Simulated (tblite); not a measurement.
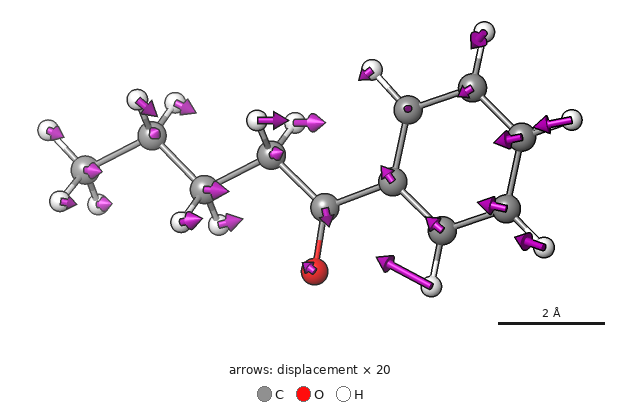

This is a relaxation of C11H14O. The starting structure is drawn; purple arrows show the displacements, 20 times their true length. The two geometries are superimposed by the best rigid fit.

Style: ball-and-stick. Shown at a tilt.

Level of theory: GFN2-xTB geometry optimisation, gas phase in tblite 0.8.0. 

Which element moves most?

Hydrogen: up to 0.066 Å, against 0.031 Å for carbon.

What happened in the run?

The largest move after the best rigid fit is that of an H atom, 0.066 Å. By element the largest moves are H 0.066 Å, C 0.031 Å, O 0.017 Å. Some distances before and after: C–O 1.236 → 1.211 Å, C–H 1.117 → 1.093 Å, C–C 1.508 → 1.526 Å, C–C 1.398 → 1.383 Å. Bond angles that change, for instance: O–C–C 118.6° → 121.1°, C–C–H 118.8° → 121.0°, C–C–H 120.2° → 118.1°. The energy falls by 2.07 kcal/mol in 25 geometry steps. Cost: 0.3 s on 2 threads of AMD EPYC 7B13, on a shared host.
